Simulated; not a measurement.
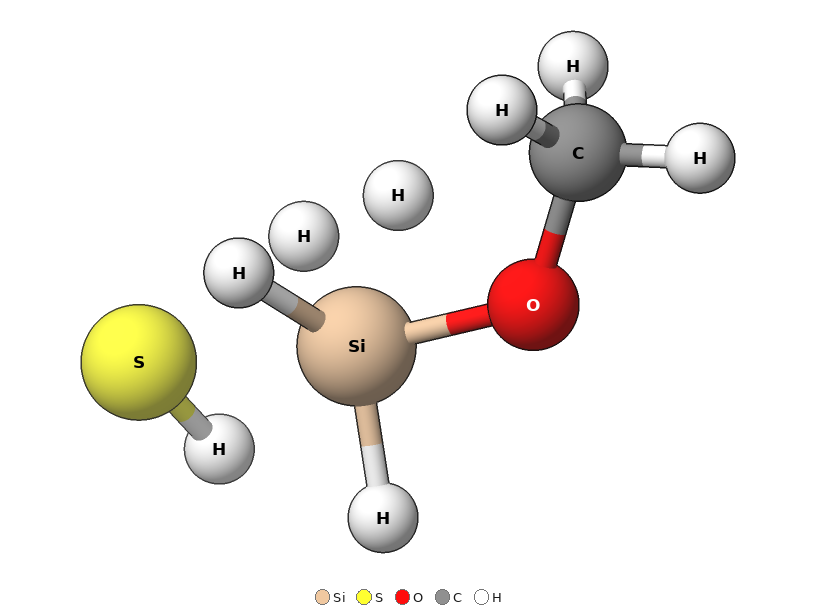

The computed structure is the end point of a PBE0-D4/def2-TZVP saddle-point search. Properties computed with RHF-CCSD(T), frozen core/def2-TZVPP.

### Give the T1 diagnostic at this level.

0.013.

A run of the CCSD(T)/def2-TZVPP calculation behind this (12 atoms in its input) took 2.8 min of wall time on 4 threads of Arm Neoverse V1. The host was shared, and the program was a development build.
